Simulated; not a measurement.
# What Li2TeH2O (built on the sites of a database entry of LiHO) distorts into, part 3 of 3

Which phase does Li2TeH2O (built on the sites of a database entry of LiHO) fall into along its unstable mode, and how much energy does it gain?

DFT PBEsol, scalar-relativistic, plane waves, PAW.

So far, highest frequency on the path or at a solved wavevector (cm⁻¹): step 2 (response at finite wavevector) 3565. Also lowest frequency on the path (cm⁻¹): step 2 -314.

The structure was built from a prototype and need not be the compound's stable phase.

## Step 6: Relaxing from the distorted cell

Starting from the lowest point found, all atoms and the cell are let go, so that strain and other modes of the same symmetry can join in.

The input, input.yaml:

```yaml
crystal:
  lattice:
    - [0.0, 0.0, -4.2805578995]
    - [-4.244766006, -4.244766006, 0.0]
    - [-4.244766006, 4.244766006, 0.0]
  atoms:
    - { symbol: Li, position: [0.8467819871, 0.0, 0.0] }
    - { symbol: Li, position: [0.8603119427, 0.5, 0.5] }
    - { symbol: Li, position: [0.8535469649, 0.0, 0.5] }
    - { symbol: Li, position: [0.8535469649, 0.5, 0.0] }
    - { symbol: H, position: [0.5521208443, 0.7522606941, 0.2477393059] }
    - { symbol: H, position: [0.5521208443, 0.2477393059, 0.7522606941] }
    - { symbol: H, position: [0.676827517, 0.2759142671, 0.2759142671] }
    - { symbol: H, position: [0.676827517, 0.7240857329, 0.7240857329] }
    - { symbol: O, position: [0.7814136015, 0.7517339475, 0.2482660525] }
    - { symbol: O, position: [0.7814136015, 0.2482660525, 0.7517339475] }
    - { symbol: Te, position: [0.2825441074, 0.2495668112, 0.2495668112] }
    - { symbol: Te, position: [0.2825441074, 0.7504331888, 0.7504331888] }
kpoints:
  mp_grid: { grid: [8, 6, 6] }
hamiltonian:
  xc: pbesol
scf:
  occupations: { method: gaussian, width: 0.01 }
output:
  forces: true
  stress: true
  eigenvalues: true
relax:
  adjacent_minimum: "off"
  f_tol: 0.002
  max_steps: 120
  cell: { stress_tol: 0.03 }
```

Run with:

```console
dft run input.yaml --threads 8 --pin off --max-ram 14336MiB --backend cpu --events-out ev --progress --plain --runs-dir out
```

Numbers of over 12 decimals in the logs are rounded to 6 here.

What it wrote:

```text
[...]
Crystal: 12 atoms, lattice volume = 154.255 Å³
Basis set: ecut = 420 eV, 3019 PW (Γ), exchange–correlation on 60×90×90 points (8 copies of the dense FFT grid, shifted against one another)
Bands: 42, of which v1, the nominal top of the filled ones, is band 30 counted from 1 (29 counted from 0)
Symmetry: 4 space group operations
[...]
k-points: 65 of 288 (time reversal used)
[...]
SCF iter   1: F=—  HF=-15804.373834 eV  |F-HF|=—  |Δ(HF+E_count)|=         —  Δρ=7.27e-3  dr2=7.66e-2  ethr=1.77e-3  ⟨swp⟩=8.1  Hψ=13716  notcnv=0  defer=42
[...]
SCF iter   8: F=-15804.346062 eV  HF=-15804.346062 eV  |F-HF|=4.29e-9  |Δ(HF+E_count)|=   6.68e-9  Δρ=2.52e-6  dr2=9.96e-9  ethr=1.67e-10  ⟨swp⟩=11.6  Hψ=12675  notcnv=0
SCF 1 converged in 8 iterations: F = -15804.346062 eV  dr2 = 9.96e-9
[...]
relax step   1: F+E_penalty+E_count = -15804.34606176 eV  Δ(F+E_penalty+E_count) = +0.000e0 eV  max|allowed force component| = 1.635e-1 eV/Å  Δτ_max = 0.0000 Å  P = -0.164 GPa  Ω = 154.255 Å³  (8 SCF iters, dr2 threshold 1.00e-7 eV, accepted)
Crystal: 12 atoms, lattice volume = 153.620 Å³
Basis set: ecut = 420 eV, 3011 PW (Γ), exchange–correlation on 60×90×90 points (8 copies of the dense FFT grid, shifted against one another)
[...]
SCF iter   6: F=-15804.346385 eV  HF=-15804.346384 eV  |F-HF|=4.04e-7  |Δ(HF+E_count)|=   2.00e-6  Δρ=2.38e-5  dr2=9.64e-7  ethr=2.00e-9  ⟨swp⟩=5.7  Hψ=13015  notcnv=0
SCF 2 converged in 6 iterations: F = -15804.346385 eV  dr2 = 9.64e-7
[...]
relax step   2: F+E_penalty+E_count = -15804.34638487 eV  Δ(F+E_penalty+E_count) = -3.231e-4 eV  max|allowed force component| = 2.221e-1 eV/Å  Δτ_max = 0.1296 Å  P = +0.177 GPa  Ω = 153.620 Å³  energy of the carried Pulay correction = +9.715e-4 eV  (6 SCF iters, dr2 threshold 1.20e-6 eV, rejected (line search))
Crystal: 12 atoms, lattice volume = 154.480 Å³
[...]
SCF iter  10: F=-15804.368975 eV  HF=-15804.368975 eV  |F-HF|=0.00e0  |Δ(HF+E_count)|=  3.64e-12  Δρ=3.53e-8  dr2=2.06e-12  ethr=1.00e-12  ⟨swp⟩=5.2  Hψ=8612  notcnv=0
SCF 3 converged in 10 iterations: F = -15804.368975 eV  dr2 = 2.06e-12
relax step   3: F+E_penalty+E_count = -15804.36897503 eV  Δ(F+E_penalty+E_count) = -2.291e-2 eV  max|allowed force component| = 1.058e-1 eV/Å  Δτ_max = 0.0631 Å  P = -0.014 GPa  Ω = 154.480 Å³  energy of the carried Pulay correction = -3.436e-4 eV  (10 SCF iters, accepted)
[... from here on, the SCF cycles and remarks between the steps are left out ...]
relax step   4: F+E_penalty+E_count = -15804.39508894 eV  Δ(F+E_penalty+E_count) = -2.611e-2 eV  max|allowed force component| = 1.407e-1 eV/Å  Δτ_max = 0.0979 Å  P = +0.000 GPa  Ω = 154.677 Å³  energy of the carried Pulay correction = -6.449e-4 eV  (6 SCF iters, dr2 threshold 6.99e-7 eV, accepted)
relax step   5: F+E_penalty+E_count = -15804.44022409 eV  Δ(F+E_penalty+E_count) = -4.514e-2 eV  max|allowed force component| = 2.824e-1 eV/Å  Δτ_max = 0.1462 Å  P = -0.244 GPa  Ω = 155.636 Å³  energy of the carried Pulay correction = -2.102e-3 eV  (6 SCF iters, dr2 threshold 1.20e-6 eV, accepted)
relax step   6: F+E_penalty+E_count = -15804.51897031 eV  Δ(F+E_penalty+E_count) = -7.875e-2 eV  max|allowed force component| = 2.041e-1 eV/Å  Δτ_max = 0.1948 Å  P = -0.076 GPa  Ω = 156.236 Å³  energy of the carried Pulay correction = -3.009e-3 eV  (7 SCF iters, dr2 threshold 1.20e-6 eV, accepted)
relax step   7: F+E_penalty+E_count = -15804.61089125 eV  Δ(F+E_penalty+E_count) = -9.192e-2 eV  max|allowed force component| = 3.310e-1 eV/Å  Δτ_max = 0.1949 Å  P = -0.259 GPa  Ω = 157.239 Å³  energy of the carried Pulay correction = -4.516e-3 eV  (7 SCF iters, dr2 threshold 1.20e-6 eV, accepted)
relax step   8: F+E_penalty+E_count = -15804.72016578 eV  Δ(F+E_penalty+E_count) = -1.093e-1 eV  max|allowed force component| = 2.263e-1 eV/Å  Δτ_max = 0.1945 Å  P = -0.006 GPa  Ω = 158.001 Å³  energy of the carried Pulay correction = -5.654e-3 eV  (7 SCF iters, dr2 threshold 1.20e-6 eV, accepted)
relax step   9: F+E_penalty+E_count = -15804.81570355 eV  Δ(F+E_penalty+E_count) = -9.554e-2 eV  max|allowed force component| = 3.192e-1 eV/Å  Δτ_max = 0.1949 Å  P = -0.418 GPa  Ω = 158.832 Å³  energy of the carried Pulay correction = -6.891e-3 eV  (6 SCF iters, dr2 threshold 1.20e-6 eV, accepted)
relax step  10: F+E_penalty+E_count = -15804.93493872 eV  Δ(F+E_penalty+E_count) = -1.192e-1 eV  max|allowed force component| = 3.157e-1 eV/Å  Δτ_max = 0.1950 Å  P = +0.035 GPa  Ω = 159.201 Å³  energy of the carried Pulay correction = -7.438e-3 eV  (6 SCF iters, dr2 threshold 1.20e-6 eV, accepted)
relax step  11: F+E_penalty+E_count = -15805.03456722 eV  Δ(F+E_penalty+E_count) = -9.963e-2 eV  max|allowed force component| = 3.244e-1 eV/Å  Δτ_max = 0.1987 Å  P = -0.427 GPa  Ω = 159.332 Å³  energy of the carried Pulay correction = -7.631e-3 eV  (6 SCF iters, dr2 threshold 1.20e-6 eV, accepted)
relax step  12: F+E_penalty+E_count = -15805.16825635 eV  Δ(F+E_penalty+E_count) = -1.337e-1 eV  max|allowed force component| = 2.962e-1 eV/Å  Δτ_max = 0.1951 Å  P = -0.135 GPa  Ω = 158.558 Å³  energy of the carried Pulay correction = -6.485e-3 eV  (6 SCF iters, dr2 threshold 1.20e-6 eV, accepted)
relax step  13: F+E_penalty+E_count = -15805.26164793 eV  Δ(F+E_penalty+E_count) = -9.339e-2 eV  max|allowed force component| = 1.349e-1 eV/Å  Δτ_max = 0.2000 Å  P = -0.091 GPa  Ω = 156.581 Å³  energy of the carried Pulay correction = -3.528e-3 eV  (7 SCF iters, dr2 threshold 1.20e-6 eV, accepted)
relax step  14: F+E_penalty+E_count = -15805.26155358 eV  Δ(F+E_penalty+E_count) = +9.435e-5 eV  max|allowed force component| = 2.814e-1 eV/Å  Δτ_max = 0.1965 Å  P = -0.482 GPa  Ω = 156.223 Å³  energy of the carried Pulay correction = -2.988e-3 eV  (8 SCF iters, dr2 threshold 1.20e-6 eV, rejected (line search))
relax step  15: F+E_penalty+E_count = -15805.28669532 eV  Δ(F+E_penalty+E_count) = -2.505e-2 eV  max|allowed force component| = 1.012e-1 eV/Å  Δτ_max = 0.0952 Å  P = +0.077 GPa  Ω = 156.196 Å³  energy of the carried Pulay correction = -2.948e-3 eV  (10 SCF iters, accepted)
relax step  16: F+E_penalty+E_count = -15805.28701009 eV  Δ(F+E_penalty+E_count) = -3.148e-4 eV  max|allowed force component| = 1.421e-1 eV/Å  Δτ_max = 0.0494 Å  P = -0.156 GPa  Ω = 157.117 Å³  energy of the carried Pulay correction = -4.333e-3 eV  (6 SCF iters, dr2 threshold 9.35e-7 eV, accepted)
[...]
relax step  20: F+E_penalty+E_count = -15805.29189518 eV  Δ(F+E_penalty+E_count) = -1.359e-4 eV  max|allowed force component| = 1.407e-3 eV/Å  Δτ_max = 0.0104 Å  P = -0.000 GPa  Ω = 157.169 Å³  energy of the carried Pulay correction = -4.411e-3 eV  (6 SCF iters, dr2 threshold 1.86e-8 eV, accepted)
relax step  21: F+E_penalty+E_count = -15805.32413323 eV  Δ(F+E_penalty+E_count) = -3.224e-2 eV  max|allowed force component| = 1.716e-2 eV/Å  Δτ_max = 0.0000 Å  P = +0.231 GPa  Ω = 157.169 Å³  stress off target by 7.21e-1 GPa  SCF on the basis re-selected at this cell (its energy is not comparable with the rows above)  (8 SCF iters)
relax step  22: F+E_penalty+E_count = -15805.32876166 eV  Δ(F+E_penalty+E_count) = -4.628e-3 eV  max|allowed force component| = 4.004e-2 eV/Å  Δτ_max = 0.0225 Å  P = -0.003 GPa  Ω = 159.433 Å³  energy of the carried Pulay correction = -2.897e-3 eV  (6 SCF iters, dr2 threshold 1.20e-6 eV, accepted)
relax step  23: F+E_penalty+E_count = -15805.32924827 eV  Δ(F+E_penalty+E_count) = -4.866e-4 eV  max|allowed force component| = 1.220e-2 eV/Å  Δτ_max = 0.0121 Å  P = -0.013 GPa  Ω = 159.429 Å³  energy of the carried Pulay correction = -2.835e-3 eV  (6 SCF iters, dr2 threshold 1.00e-7 eV, accepted)
relax step  24: F+E_penalty+E_count = -15805.32938587 eV  Δ(F+E_penalty+E_count) = -1.376e-4 eV  max|allowed force component| = 1.187e-2 eV/Å  Δτ_max = 0.0050 Å  P = +0.002 GPa  Ω = 159.410 Å³  energy of the carried Pulay correction = -2.807e-3 eV  (6 SCF iters, dr2 threshold 9.31e-9 eV, accepted)
relax step  25: F+E_penalty+E_count = -15805.32945468 eV  Δ(F+E_penalty+E_count) = -6.881e-5 eV  max|allowed force component| = 3.390e-3 eV/Å  Δτ_max = 0.0044 Å  P = -0.005 GPa  Ω = 159.395 Å³  energy of the carried Pulay correction = -2.778e-3 eV  (6 SCF iters, dr2 threshold 8.80e-9 eV, accepted)
relax step  26: F+E_penalty+E_count = -15805.32945201 eV  Δ(F+E_penalty+E_count) = +2.672e-6 eV  max|allowed force component| = 2.342e-3 eV/Å  Δτ_max = 0.0016 Å  P = -0.002 GPa  Ω = 159.400 Å³  energy of the carried Pulay correction = -2.790e-3 eV  (6 SCF iters, dr2 threshold 7.18e-10 eV, accepted)
relax step  27: F+E_penalty+E_count = -15805.32944936 eV  Δ(F+E_penalty+E_count) = +2.648e-6 eV  max|allowed force component| = 2.551e-3 eV/Å  Δτ_max = 0.0008 Å  P = +0.006 GPa  Ω = 159.402 Å³  energy of the carried Pulay correction = -2.794e-3 eV  (6 SCF iters, dr2 threshold 3.43e-10 eV, accepted)
relax step  28: F+E_penalty+E_count = -15805.32943355 eV  Δ(F+E_penalty+E_count) = +1.582e-5 eV  max|allowed force component| = 2.635e-4 eV/Å  Δτ_max = 0.0005 Å  P = +0.000 GPa  Ω = 159.411 Å³  energy of the carried Pulay correction = -2.810e-3 eV  (5 SCF iters, dr2 threshold 4.07e-10 eV, accepted)
relax step  29: F+E_penalty+E_count = -15805.33281626 eV  Δ(F+E_penalty+E_count) = -3.383e-3 eV  max|allowed force component| = 1.820e-3 eV/Å  Δτ_max = 0.0000 Å  P = +0.004 GPa  Ω = 159.411 Å³  stress off target by 5.46e-2 GPa  SCF on the basis re-selected at this cell (its energy is not comparable with the rows above)  (6 SCF iters)
relax step  30: F+E_penalty+E_count = -15805.33283573 eV  Δ(F+E_penalty+E_count) = -1.947e-5 eV  max|allowed force component| = 8.358e-3 eV/Å  Δτ_max = 0.0028 Å  P = +0.006 GPa  Ω = 159.440 Å³  energy of the carried Pulay correction = -6.750e-6 eV  (6 SCF iters, dr2 threshold 7.45e-9 eV, accepted)
relax step  31: F+E_penalty+E_count = -15805.33271585 eV  Δ(F+E_penalty+E_count) = +1.199e-4 eV  max|allowed force component| = 3.891e-3 eV/Å  Δτ_max = 0.0038 Å  P = -0.003 GPa  Ω = 159.578 Å³  energy of the carried Pulay correction = -1.635e-4 eV  (6 SCF iters, dr2 threshold 4.37e-9 eV, accepted)
relax step  32: F+E_penalty+E_count = -15805.33274112 eV  Δ(F+E_penalty+E_count) = -2.527e-5 eV  max|allowed force component| = 2.477e-3 eV/Å  Δτ_max = 0.0009 Å  P = -0.002 GPa  Ω = 159.556 Å³  energy of the carried Pulay correction = -1.442e-4 eV  (5 SCF iters, dr2 threshold 9.46e-10 eV, accepted)
relax step  33: F+E_penalty+E_count = -15805.33276999 eV  Δ(F+E_penalty+E_count) = -2.887e-5 eV  max|allowed force component| = 8.188e-4 eV/Å  Δτ_max = 0.0009 Å  P = -0.000 GPa  Ω = 159.537 Å³  energy of the carried Pulay correction = -1.162e-4 eV  (6 SCF iters, dr2 threshold 3.84e-10 eV, accepted)
[...]
SCF iter   5: F=-15805.332924 eV  HF=-15805.332924 eV  |F-HF|=2.18e-11  |Δ(HF+E_count)|=  2.18e-11  Δρ=1.41e-7  dr2=2.19e-11  ethr=1.00e-12  ⟨swp⟩=5.1  Hψ=8416  notcnv=0
SCF 34 converged in 5 iterations: F = -15805.332924 eV  dr2 = 2.19e-11
relax step  34: F+E_penalty+E_count = -15805.33292378 eV  Δ(F+E_penalty+E_count) = -1.538e-4 eV  max|allowed force component| = 8.154e-4 eV/Å  Δτ_max = 0.0000 Å  P = -0.000 GPa  Ω = 159.537 Å³  stress off target by 3.30e-3 GPa  SCF on the basis re-selected at this cell (its energy is not comparable with the rows above)  (5 SCF iters)
[...]
SCF converged after 5 iterations
Free energy (F): -15805.332924 eV
[...]
Internal energy: -15805.332924 eV  (E = F + TS)
E sigma→0 (E₀):  -15805.332924 eV
Fermi energy:    4.976465 eV
[...]
--- Forces (eV/Å), atoms counted from 1 ---
  atom   1  Li    -0.00000000     0.00000000     0.00071268
  atom   2  Li    -0.00000000     0.00000000    -0.00009022
  atom   3  Li     0.00000000    -0.00000000    -0.00018730
  atom   4  Li     0.00000000     0.00000000    -0.00018730
  atom   5  H      0.00000000    -0.00042289    -0.00018888
  atom   6  H     -0.00000000     0.00042289    -0.00018888
  atom   7  H     -0.00003022     0.00000000     0.00058630
  atom   8  H      0.00003022     0.00000000     0.00058630
  atom   9  O      0.00000000     0.00081540    -0.00050126
  atom  10  O      0.00000000    -0.00081540    -0.00050126
  atom  11  Te     0.00005839     0.00000000    -0.00002214
  atom  12  Te    -0.00005839     0.00000000    -0.00002214
  max |Σ_I F_I| component: 4.11e-6 eV/Å
--- Stress (GPa, compression-positive) ---
       -0.001326      -0.000000       0.000000
       -0.000000      -0.002542       0.000000
        0.000000       0.000000       0.003302
  P = ⅓ Tr σ = -0.0002 GPa (-0.002 kbar)
--- Band table (eV; the first three rows and the last of 65) ---
  k-point 0: bands = [... 26 lower, 2.7021, 3.1904, 3.7600, 4.1691, 5.0485, 7.2338, 7.2608, 7.2666, ... 8 higher]
  k-point 1: bands = [... 26 lower, 2.7103, 3.1082, 3.6603, 4.0002, 5.7504, 7.3170, 7.4004, 7.5389, ... 8 higher]
  k-point 2: bands = [... 26 lower, 2.7312, 3.0116, 3.4789, 3.6398, 6.9926, 7.5013, 7.8136, 8.2908, ... 8 higher]
  k-point 64: bands = [... 26 lower, 2.5328, 3.1156, 3.2905, 4.9044, 5.3419, 7.7010, 8.1814, 9.6356, ... 8 higher]
--- Relaxed structure (31 steps of the walk, 28 accepted, 3 SCFs on fresh bases) ---
  F+E_penalty+E_count = -15805.33292378 eV   max|allowed force component| = 8.154e-4 eV/Å   (the final SCF, on the basis selected at the relaxed cell)
  cell:  # Å, volume = 159.5367 Å³
    - [-5.41282154092055e-17, 0, -4.868489]
    - [-3.984062, -4.112541, -5.3675622227018286e-17]
    - [-3.984062, 4.112541, -5.3675622227018286e-17]
  atoms:
    - { symbol: Li, position: [0.847587, -2.5873267030577215e-19, -2.629896861654326e-19] }
    - { symbol: Li, position: [0.909392, 0.5, 0.5] }
    - { symbol: Li, position: [0.925551, -6.287351582788633e-18, 0.5] }
    - { symbol: Li, position: [0.925551, 0.5, -6.287351582788633e-18] }
    - { symbol: H, position: [0.637826, 0.738310, 0.261690] }
    - { symbol: H, position: [0.637826, 0.261690, 0.738310] }
    - { symbol: H, position: [0.374439, 0.421318, 0.421318] }
    - { symbol: H, position: [0.374439, 0.578682, 0.578682] }
    - { symbol: O, position: [0.839017, 0.733171, 0.266829] }
    - { symbol: O, position: [0.839017, 0.266829, 0.733171] }
    - { symbol: Te, position: [0.344678, 0.207642, 0.207642] }
    - { symbol: Te, position: [0.344678, 0.792358, 0.792358] }
```

Wall time 58 s (8 threads of AMD EPYC 9R45, shared host); peak memory 0.9 GiB.

Step by step (22 of 34):

```
step  energy less that of the first step (eV)  largest force component (eV/Å)  pressure (GPa)  volume (Å³)
   1                                   0.0000                          0.1635           -0.16       154.25
   3                                  -0.0229                          0.1058           -0.01       154.48
   4                                  -0.0490                          0.1407            0.00       154.68
   6                                  -0.1729                          0.2041           -0.08       156.24
   7                                  -0.2648                          0.3310           -0.26       157.24
   9                                  -0.4696                          0.3192           -0.42       158.83
  10                                  -0.5889                          0.3157            0.04       159.20
  12                                  -0.8222                          0.2962           -0.13       158.56
  14                                  -0.9155                          0.2814           -0.48       156.22
  15                                  -0.9406                          0.1012            0.08       156.20
  17                                  -0.9397                          0.0672            0.03       157.79
  18                                  -0.9452                          0.0805            0.18       156.70
  20                                  -0.9458                          0.0014            0.00       157.17
 21*                                  -0.9781                          0.0172            0.23       157.17
  23                                  -0.9832                          0.0122           -0.01       159.43
  25                                  -0.9834                          0.0034            0.00       159.39
  26                                  -0.9834                          0.0023            0.00       159.40
  28                                  -0.9834                          0.0003            0.00       159.41
 29*                                  -0.9868                          0.0018            0.00       159.41
  31                                  -0.9867                          0.0039            0.00       159.58
  32                                  -0.9867                          0.0025            0.00       159.56
 34*                                  -0.9869                          0.0008            0.00       159.54
```

Relaxation steps marked * repeat the geometry before them on a plane-wave basis chosen anew for their cell, so energy and pressure can jump there. Other such steps can lie between the rows shown. Relaxation steps 2, 14, 17 were tried and not accepted.

Forces are held to the 4 operations that the run works with; a distortion that breaks them can't arise in this run.

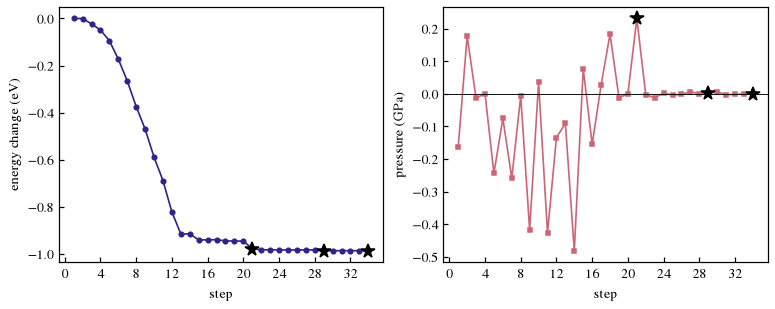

Energy and pressure along the relaxation. Stars mark steps on a basis chosen anew.

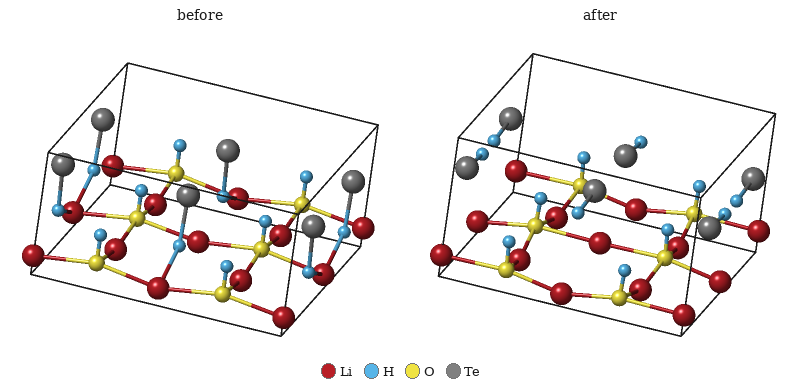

The structure before and after the relaxation, drawn at the same scale.

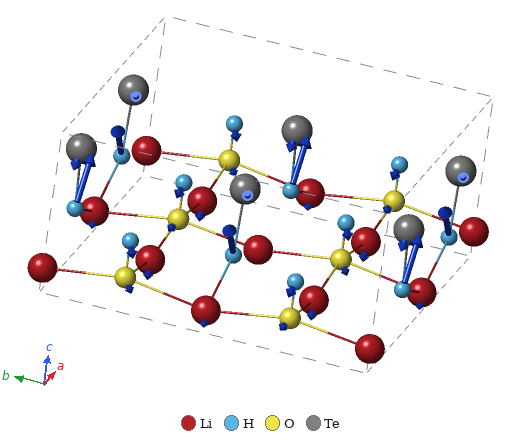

Displacements in the relaxation, scaled, measured against the changing cell; the longest in the cell stands for 1.87 Å. Some periodic images of atoms are drawn too.

```csv
cell as run,before,after,change
a (Å),4.281,4.868,+13.7 %
b (Å),6.003,5.726,-4.6 %
c (Å),6.003,5.726,-4.6 %
α (°),90.00,91.82,+2.0 %
volume (Å³/atom),12.85,13.29,+3.4 %
```

The atoms that moved most (Å, as changes of fractional coordinates times the final cell):

```csv
atom,dx,dy,dz,length
H8,1.159,0.000,1.472,1.873
H7,-1.159,0.000,1.472,1.873
Te12,-0.334,0.000,-0.302,0.451
Te11,0.334,0.000,-0.302,0.451
H5,0.000,0.115,-0.417,0.433
H6,0.000,-0.115,-0.417,0.433
Li3,0.000,0.000,-0.351,0.351
Li4,0.000,0.000,-0.351,0.351
```

The relaxed structure:

```xyz
12
Lattice="0.0000 0.0000 -4.8685 -3.9841 -4.1125 0.0000 -3.9841 4.1125 0.0000" Properties=species:S:1:pos:R:3 pbc="T T T"
Li    0.0000    0.0000   -4.1265
Li   -3.9841    0.0000   -4.4274
Li   -1.9920    2.0563   -4.5060
Li   -1.9920   -2.0563   -4.5060
H    -3.9841   -1.9601   -3.1052
H    -3.9841    1.9601   -3.1052
H    -3.3571    0.0000   -1.8230
H    -4.6110    0.0000   -1.8230
O    -3.9841   -1.9178   -4.0847
O    -3.9841    1.9178   -4.0847
Te   -1.6545    0.0000   -1.6781
Te   -6.3136    0.0000   -1.6781
```

This step gave:

| Property | Result |
| --- | --- |
| pressure | -1.89e-4 GPa |
| gap on the k-mesh | 0.1441 eV |
| volume per atom | 13.29 Å³ |

The distorted start has space group Cmm2; the relaxation ends in Cmm2.

## Step 7: Results

```yaml
unstable_mode_of_the_parent: q = (-0.5, -0.5, 0), 314i cm⁻¹
depth_at_the_lowest_point_sampled: 1.19 meV/atom
largest_atomic_shift_at_that_point: 0.22 Å
space_group_reached_within_0p01_a: Cmm2
energy_gained_over_the_parent_first_relaxation_on_the_mesh_of_the_frozen_mode: 83.4 meV/atom
volume_per_atom_phase_reached: 13.3 Å³
gap_on_the_k_mesh_phase_reached: 0.144 eV
```

What this shows: Along this mode the structure falls into Cmm2, 83.4 meV/atom below the parent. At the parent's cell the well is 1.187 meV/atom deep on the steps tried, with its lowest point at a shift of 0.22 Å. Relaxing atoms and cell changes the gain by +82.24 meV/atom against the lowest step (energies at zero smearing). Most of the total comes from this relaxation. The modes of the phase reached were not computed on this path. Of the 6 patterns followed to their end from this parent, this one ends 17.3 meV/atom above the lowest, P2. Another end point lies within 1 meV/atom; how such a difference moves with mesh and cutoff was not tested. Each path keeps the symmetry of its pattern, so a lower phase may lie along a pattern not tried. The program warns that the interpolation holds no quadrupole term, so branches close to Γ can be off in this crystal. Spin-orbit coupling is left out, which can matter for the heavy elements here. A phonon run warned that its eigensolver left some bands unconverged in a pass. The starting cell was built on a prototype and not taken from a measurement, so the phase need not exist.

[Logs are printed without paths, hosts, clocks, repeated set-up lines and the standing remarks that a program may print on its own settings, such as how far it seeks lower states.]

[Hosts, paths, dates, database ids (printed as entryN), source tags and the programs' standing remarks are cut or masked in the printed files.]
